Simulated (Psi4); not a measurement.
# CH4BFO2 (SMILES COB(O)F): a chain of runs

We compute a geometry optimisation (r2SCAN-D4/def2-SVP), then the harmonic vibrations of CH4BFO2. 

The results are computed with Psi4 1.11.

### Step 1. The system as given

CH4BFO2: 9 atoms, total charge 0, spin state singlet. As SMILES, `COB(O)F`. The shape is that of a PBE0-D4/def2-TZVP optimisation. This is one conformer, not always the lowest. The run starts from this shape.

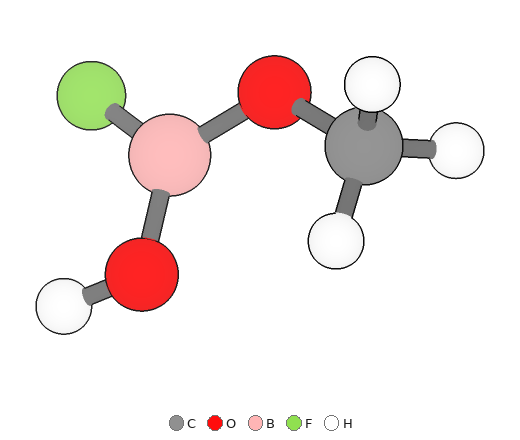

The structure, seen from a chosen angle (carbon grey, oxygen red, boron pink, fluorine green, hydrogen white).

### Step 2. A structure relaxation at r2SCAN-D4/def2-SVP (density fitting) (run 1)

File calc.in:

```
memory 1600 mb

molecule molecule1 {
  0 1
  C     -0.649300     0.491300    -1.085900
  O     -0.487000     0.689600     0.304600
  B      0.320400    -0.085100     1.049500
  O      1.040400    -1.114300     0.524700
  F      0.401500     0.187700     2.355300
  H     -1.701500     0.285200    -1.291400
  H     -0.040700    -0.337700    -1.451200
  H     -0.363100     1.407000    -1.606600
  H      1.567700    -1.570100     1.184000
}

set {
  basis def2-SVP
  reference rks
  geom_maxiter 60
}

E, wfn = optimize('r2scan-d4', return_wfn=True)
```

Started as:

```bash
$ psi4 -i calc.in -o calc.out -n 1
```

calc.out:

```text
Psi4 1.11 release

gradient() will perform analytic gradient computation.

   => Loading Basis Set <=

    Name: DEF2-SVP
    Role: ORBITAL
    Keyword: BASIS

   => R2SCAN-D4(BJ,EEQ)ATM: Empirical Dispersion <=

        a1 =       0.515592
        a2 =       5.773429
       alp =      16.000000
        s6 =       1.000000
        s8 =       0.601875
        s9 =       1.000000
        ga =       3.000000
        gc =       2.000000
        wf =       6.000000

         ---------------------------------------------------------
                                   SCF
                              RKS Reference
                        1 Threads,   1525 MiB Core
         ---------------------------------------------------------

  ==> Geometry <==

    Molecular point group: c1
    Full point group: C1

    Geometry (in Angstrom), charge = 0, multiplicity = 1:

       Center              X                  Y                   Z               Mass
    ------------   -----------------  -----------------  -----------------  -----------------
         C           -0.798903911014     0.471892033502    -1.769557751268    12.000000000000
         O           -0.636603911014     0.670192033502    -0.379057751268    15.994914619570
         B            0.170796088986    -0.104507966498     0.365842248732    11.009305360000
[... 5 lines of this table left out ...]
         H            1.418096088986    -1.589507966498     0.500342248732     1.007825032230

  Running in c1 symmetry.

  Rotational constants: A =      0.32132  B =      0.13177  C =      0.09512 [cm^-1]
  Rotational constants: A =   9633.00490  B =   3950.47537  C =   2851.73329 [MHz]
  Nuclear repulsion =  174.221103708187911

  Charge       = 0
  Multiplicity = 1
  Electrons    = 40
  Nalpha       = 20
  Nbeta        = 20

  ==> Algorithm <==

  SCF Algorithm Type is DF.
  DIIS enabled.
  MOM disabled.
  Fractional occupation disabled.
  Guess Type is SAD.
  Energy threshold   = 1.00e-08
  Density threshold  = 1.00e-08
  Integral threshold = 1.00e-12

  ==> Primary Basis <==

  Basis Set: DEF2-SVP
    Blend: DEF2-SVP
    Number of shells: 42
    Number of basis functions: 90
    Number of Cartesian functions: 95
    Spherical Harmonics?: true
    Max angular momentum: 2

  ==> DFT Potential <==

   => LibXC <=

    Version 7.1.2

   => Composite Functional: R2SCAN-D4BJEEQATM <=

    r2SCAN Meta-GGA XC Functional  (0.1021/acs.jpclett.0c02405)

    Deriv               =              1
    GGA                 =           TRUE
    Meta                =           TRUE

    Exchange Hybrid     =          FALSE
    MP2 Hybrid          =          FALSE

   => Exchange Functionals <=

    1.0000   XC_MGGA_X_R2SCAN

   => Correlation Functionals <=

    1.0000   XC_MGGA_C_R2SCAN

   => LibXC Density Thresholds  <==

    XC_MGGA_C_R2SCAN:  1.00E-15
    XC_MGGA_X_R2SCAN:  1.00E-11

   => Molecular Quadrature <=

    Radial Scheme          =       TREUTLER
    Pruning Scheme         =           NONE
    Nuclear Scheme         =       TREUTLER

    Blocking Scheme        =         OCTREE
    BS radius alpha        =              1
    Pruning alpha          =              1
    Radial Points          =             75
    Spherical Points       =            302
    Total Points           =         194079
    Total Blocks           =           1488
    Max Points             =            256
    Max Functions          =             89
    Weights Tolerance      =       1.00E-15

   => Loading Basis Set <=

    Name: (DEF2-SVP AUX)
    Role: JKFIT
    Keyword: DF_BASIS_SCF

  ==> Integral Setup <==

  DFHelper Memory: AOs need 0.030 GiB; user supplied 0.123 GiB.
  SCF_SUBTYPE=INCORE selected. In-core MEM_DF algorithm will be used.
  Using in-core AOs.

  ==> MemDFJK: Density-Fitted J/K Matrices <==

    J tasked:                   Yes
    K tasked:                    No
    wK tasked:                   No
    Memory [MiB]:               126
    Algorithm:                 Core
    Schwarz Cutoff:           1E-12
    Mask sparsity (%):       1.9012
    Fitting Condition:        1E-10

   => Auxiliary Basis Set <=

  Basis Set: (DEF2-SVP AUX)
    Blend: DEF2-UNIVERSAL-JKFIT
    Number of shells: 149
    Number of basis functions: 453
    Number of Cartesian functions: 537
    Spherical Harmonics?: true
    Max angular momentum: 4

  Cached 100.0% of DFT collocation blocks in 0.994 [GiB].

  Minimum eigenvalue in the overlap matrix is 1.0569349650E-02.
  Reciprocal condition number of the overlap matrix is 1.9752331034E-03.
    Using symmetric orthogonalization.

  ==> Pre-Iterations <==

  SCF Guess: Superposition of Atomic Densities via on-the-fly atomic UHF (no occupation information).

   -------------------------
    Irrep   Nso     Nmo
   -------------------------
     A         90      90
   -------------------------
    Total      90      90
   -------------------------

  ==> Iterations <==

                           Total Energy        Delta E     RMS |[F,P]|

   @DF-RKS iter SAD:  -314.77880994343104   -3.14779e+02   0.00000e+00
[... 2 lines left out ...]
   @DF-RKS iter   3:  -315.40671890176975   -6.03835e-01   1.70849e-03 DIIS/ADIIS
[... 2 lines left out ...]
   @DF-RKS iter   6:  -315.41608172923560   -7.88869e-05   4.94103e-05 DIIS
[... 2 lines left out ...]
   @DF-RKS iter   9:  -315.41609042289576   -9.09933e-08   1.89178e-06 DIIS
[... 2 lines left out ...]
   @DF-RKS iter  12:  -315.41609043562158   -2.10321e-12   4.04678e-09 DIIS
[... 35 lines left out ...]
  @DF-RKS Final Energy:  -315.41609043562158
[... 5 lines left out ...]
    Two-Electron Energy =                 328.4866229164614992
[... 2 lines left out ...]
    VV10 Nonlocal Energy =                  0.0000000000000000
[... 16 lines left out ...]
 Dipole Y            :         -0.1371798           -0.3362175           -0.4733973
[... 122 lines left out ...]
	                                 ==> Convergence Check <==
[... 8 lines left out ...]
	  Convergence Criteria     1.00e-06 *    3.00e-04 *             o    1.20e-03 *             o~
[... 139 lines left out ...]
   @DF-RKS iter   0:  -315.40178226965503   -3.15402e+02   3.03257e-04
[... 2 lines left out ...]
   @DF-RKS iter   3:  -315.41632031205955   -5.01759e-05   1.11921e-05 DIIS
[... 2 lines left out ...]
   @DF-RKS iter   6:  -315.41632067642331   -1.34673e-09   4.19851e-07 DIIS
[... 2 lines left out ...]
   @DF-RKS iter   9:  -315.41632067698220   -1.70530e-12   2.94711e-09 DIIS
[... 13 lines left out ...]
  @DF-RKS Final Energy:  -315.41632067698220
[... 5 lines left out ...]
    Two-Electron Energy =                 328.0466320895519630
[... 2 lines left out ...]
    VV10 Nonlocal Energy =                  0.0000000000000000
[... 16 lines left out ...]
 Dipole Y            :         -0.1515653           -0.3225469           -0.4741122
[... 91 lines left out ...]
	                                 ==> Convergence Check <==
[... 8 lines left out ...]
	  Convergence Criteria     1.00e-06 *    3.00e-04 *             o    1.20e-03 *             o
[... 91 lines left out ...]
   @DF-RKS iter   0:  -315.41669458875867   -3.15417e+02   5.08735e-05
[... 2 lines left out ...]
   @DF-RKS iter   3:  -315.41632713061500   -1.01167e-06   3.44006e-06 DIIS
[... 2 lines left out ...]
   @DF-RKS iter   6:  -315.41632716438721   -4.12115e-11   8.20360e-08 DIIS
[... 8 lines left out ...]
    Final Occupation by Irrep:
[... 10 lines left out ...]
    One-Electron Energy =                -778.7386462169557717
[... 2 lines left out ...]
    Empirical Dispersion Energy =          -0.0011911506430994
[... 16 lines left out ...]
 Dipole X            :          1.7648597           -1.4846316            0.2802282
[... 44 lines left out ...]
    Weights Tolerance      =       1.00E-15
[... 54 lines left out ...]
	   Step    Total Energy     Delta E     Max Force     RMS Force      Max Disp      RMS Disp
[... 91 lines left out ...]
                           Total Energy        Delta E     RMS |[F,P]|
[... 3 lines left out ...]
   @DF-RKS iter   2:  -315.41632740793375    9.05946e-08   7.79649e-06 DIIS
[... 2 lines left out ...]
   @DF-RKS iter   5:  -315.41632759632256   -2.99451e-10   8.33051e-08 DIIS
[... 2 lines left out ...]
  Energy and wave function converged.
[... 19 lines left out ...]
    Virtual:

      21A      0.051461    22A      0.065748    23A      0.097698
      24A      0.108362    25A      0.144105    26A      0.149421
      27A      0.165634    28A      0.258366    29A      0.285308
[... 19 lines of this table left out ...]
      87A      3.504991    88A      3.708493    89A      3.776943
      90A      3.915027

    Final Occupation by Irrep:
              A
    DOCC [    20 ]
    NA   [    20 ]
    NB   [    20 ]

  @DF-RKS Final Energy:  -315.41632759634609

   => Energetics <=

    Nuclear Repulsion Energy =            173.8142222504734491
    One-Electron Energy =                -778.7371975908656623
    Two-Electron Energy =                 328.0751411737768422
    DFT Exchange-Correlation Energy =     -38.5673023194914748
    Empirical Dispersion Energy =          -0.0011911102392588
    VV10 Nonlocal Energy =                  0.0000000000000000
    Total Energy =                       -315.4163275963460933

Computation Completed

Properties will be evaluated at   0.000000,   0.000000,   0.000000 [a0]

Properties computed using the SCF density matrix

 Multipole Moments:

 ------------------------------------------------------------------------------------
     Multipole            Electronic (a.u.)      Nuclear  (a.u.)        Total (a.u.)
 ------------------------------------------------------------------------------------

 L = 1.  Multiply by 2.5417464519 to convert [e a0] to [Debye]
 Dipole X            :          1.7675600           -1.4875601            0.2799999
 Dipole Y            :         -0.1546543           -0.3190199           -0.4736741
 Dipole Z            :          7.0240306           -7.4845435           -0.4605129
 Magnitude           :                                                    0.7175230

 ------------------------------------------------------------------------------------

	total time  =         15 seconds =       0.25 minutes

         ------------------------------------------------------------
                                   SCF GRAD
         ------------------------------------------------------------

  ==> Geometry <==

    Molecular point group: c1
    Full point group: C1

    Geometry (in Angstrom), charge = 0, multiplicity = 1:

       Center              X                  Y                   Z               Mass
    ------------   -----------------  -----------------  -----------------  -----------------
         C           -0.802754063672     0.476029784168    -1.771922935308    12.000000000000
         O           -0.636178486383     0.670210442376    -0.380873912965    15.994914619570
         B            0.172458055729    -0.106119016337     0.366463876740    11.009305360000
[... 5 lines of this table left out ...]
         H            1.417434991047    -1.588476691643     0.510415265116     1.007825032230

  Nuclear repulsion =  173.814222250473449

   => Molecular Quadrature <=

    Radial Scheme          =       TREUTLER
    Pruning Scheme         =           NONE
    Nuclear Scheme         =       TREUTLER

    Blocking Scheme        =         OCTREE
    BS radius alpha        =              1
    Pruning alpha          =              1
    Radial Points          =             75
    Spherical Points       =            302
    Total Points           =         194122
    Total Blocks           =           1490
    Max Points             =            255
    Max Functions          =             89
    Weights Tolerance      =       1.00E-15

  -Total Gradient:
     Atom            X                  Y                   Z
    ------   -----------------  -----------------  -----------------
       1       -0.000034121964     0.000027380506    -0.000041063890
       2       -0.000049551832     0.000034029546     0.000056906942
       3        0.000105471734    -0.000038765251    -0.000039538085
[... 5 lines of this table left out ...]
       9        0.000019729649    -0.000060468994    -0.000114166193

	total time  =          4 seconds =       0.07 minutes

    			-----------------------------------------

    			 OPTKING 3.0: for geometry optimizations

    			        with contributions from

    			-----------------------------------------

	                            ===> Fragment 1 <==

	 Z (Atomic Numbers)          Masses                          Geom
	       6.000000            12.000000         -1.51698533  0.89956592 -3.34844906
	       8.000000            15.994915         -1.20220311  1.26651418 -0.71974738
	       5.000000            11.009305          0.32589849 -0.20053588  0.69251636
[... 5 lines of this table left out ...]
	       1.000000             1.007825          2.67856393 -3.00178590  0.96454506

	 - Coordinate -           - BOHR/RAD -       - ANG/DEG -
	 R(1,2)           =         2.672791           1.414380
	 R(1,6)           =         2.081744           1.101611
	 R(1,7)           =         2.080312           1.100854
[... 22 lines of this table left out ...]
	 D(5,3,4,9)       =        -0.000909          -0.052062

	        --- Internal Coordinate Step in ANG or DEG, aJ/ANG or AJ/DEG ---
	-------------------------------------------------------------------------------
	           Coordinate      Previous         Force          Change          New
	           ----------      --------        ------          ------        ------
	               R(1,2)       1.41438       -0.00025       -0.00008       1.41430
	               R(1,6)       1.10161        0.00005        0.00000       1.10161
	               R(1,7)       1.10085        0.00012        0.00001       1.10086
[... 22 lines of this table left out ...]
	           D(5,3,4,9)      -0.05206        0.00000        0.05619       0.00413
	-------------------------------------------------------------------------------

	                                 ==> Convergence Check <==

	Measures of convergence in internal coordinates in au.

	Criteria marked as inactive (o), active & met (*), and active & unmet ( ).

	----------------------------------------------------------------------------------------------
	   Step    Total Energy     Delta E     Max Force     RMS Force      Max Disp      RMS Disp
	----------------------------------------------------------------------------------------------
	  Convergence Criteria     1.00e-06 *    3.00e-04 *             o    1.20e-03 *             o
	----------------------------------------------------------------------------------------------
	     4    -315.41632760   -4.32e-07 *    3.92e-05 *    1.84e-05 o    1.26e-03      5.84e-04 o  ~
	----------------------------------------------------------------------------------------------

Next Geometry in Ang
	Fragment 1 (Ang)

	    C  -0.8027114145   0.4761738377  -1.7718899764
	    O  -0.6360436527   0.6701892763  -0.3809090930
	    B   0.1719753466  -0.1065916746   0.3665788282
[... 5 lines of this table left out ...]
	    H   1.4173410362  -1.5885367852   0.5106419068

    Final optimized geometry and variables:
    Molecular point group: c1
    Full point group: C1

    Geometry (in Angstrom), charge = 0, multiplicity = 1:

    C           -0.802754063672     0.476029784168    -1.771922935308
    O           -0.636178486383     0.670210442376    -0.380873912965
    B            0.172458055729    -0.106119016337     0.366463876740
[... 5 lines of this table left out ...]
    H            1.417434991047    -1.588476691643     0.510415265116

    Psi4 run time: 0:01:27.98

[set-up sections that repeat, and orbital energies of the middle runs, are left out above]
```

The script printed:

```text
Optimizer: Optimization complete!
```

Run time: 90 s. Hardware: 1 thread of AMD EPYC 7R43 (Zen 3), shared host; peak memory 1.3 GiB.

The path in brief:

| step | energy from the first frame kept (eV) | largest force (eV/Å) |
| --- | --- | --- |
| 0 | 0.0000 | 0.3358 |
| 1 | -0.0063 | 0.0806 |
| 2 | -0.0064 | 0.0224 |
| 3 | -0.0065 | 0.0070 |

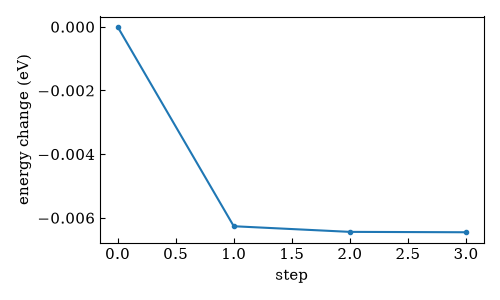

Energy along the run.

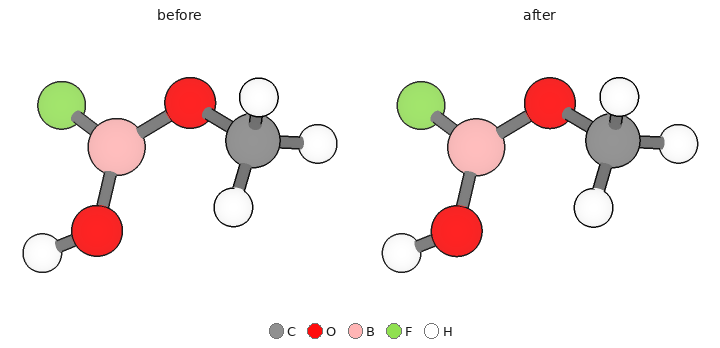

Before and after, at one scale.

After the run. Bond lengths: C1–O2 1.414 Å, O2–B3 1.347 Å, B3–O4 1.361 Å, B3–F5 1.340 Å, C1–H6 1.102 Å, C1–H7 1.101 Å, C1–H8 1.102 Å, O4–H9 0.965 Å. Some angles: C1–O2–B3 122.5°, O2–B3–O4 122.6°, O2–B3–F5 117.4°, O4–B3–F5 120.0°, O2–C1–H6 109.2°, O2–C1–H7 112.0°, O2–C1–H8 109.1°, B3–O4–H9 112.0°, H6–C1–H7 109.2°, H6–C1–H8 108.2°.

(Part 1 of 2 ends here.)
